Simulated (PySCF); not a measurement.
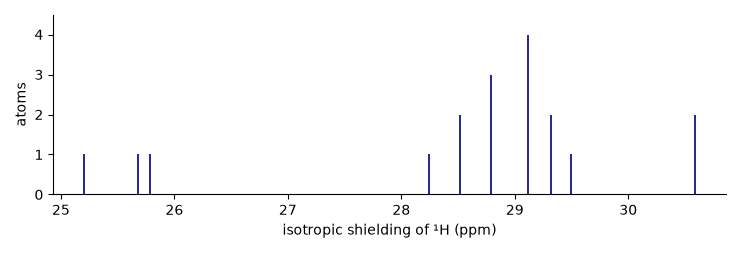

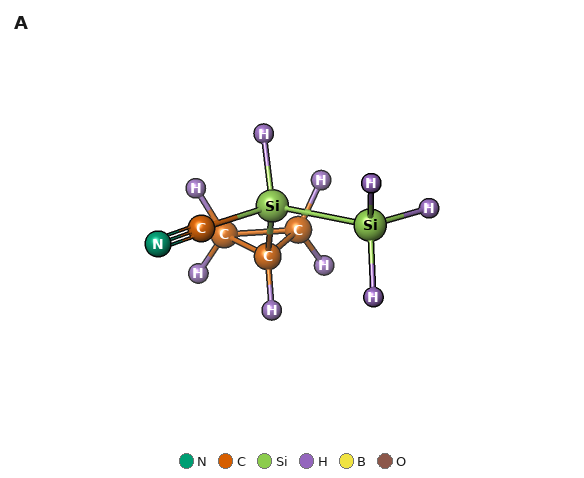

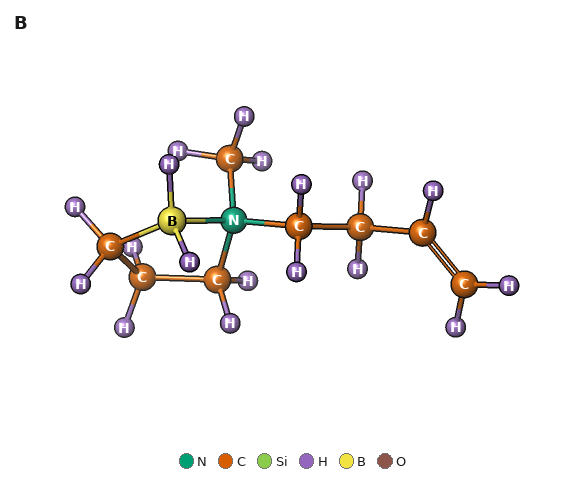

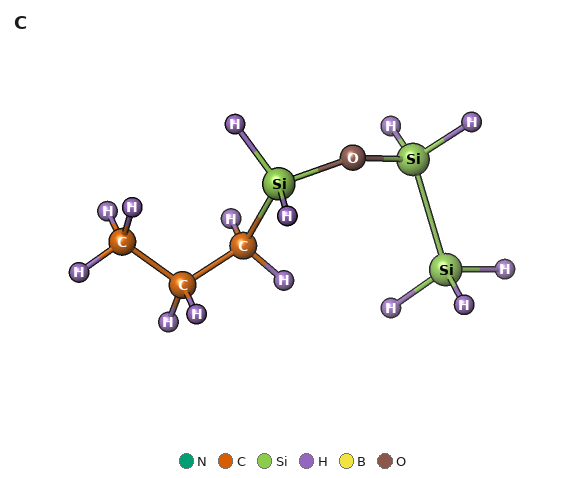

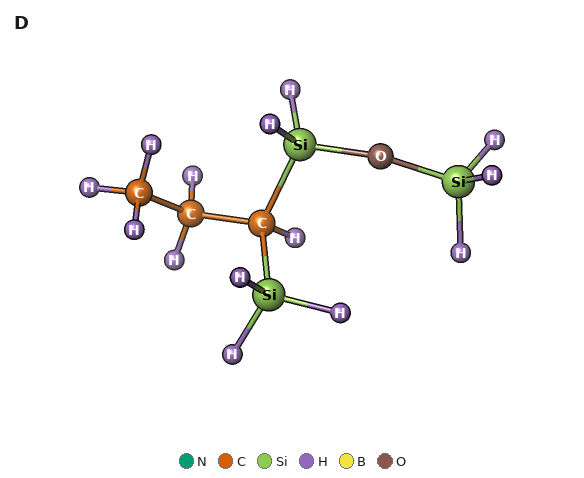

The sticks are computed shieldings of one of the molecules, for one fixed geometry (PBE0-D3(BJ)/def2-SVP) with near-equal lines merged to their mean. Low shielding means a high chemical shift. Method: GIAO PBE0/pcSseg-1 NMR shielding, non-relativistic, IEF-PCM dichloromethane (PySCF 2.14.0).

Which molecule gives this pattern?

Answer. B, `C=CCC[N@+]1(C)[BH2-]CCC1`. Its 18 H atoms give lines at 25.20, 25.68, 25.78, 28.24, 28.52 (2 atoms), 28.79 (3 atoms), 29.11 (4 atoms), 29.32 (2 atoms), 29.50, 30.59 (2 atoms) ppm.

Cost: 4 timed runs behind this (PBE0/pcSseg-1 NMR shielding; inputs of 16 to 28 atoms) needed 26 to 63 s of wall time each, on one thread of Arm Neoverse V1 or Arm Neoverse V2. The hosts were shared with other jobs, which can slow a run.
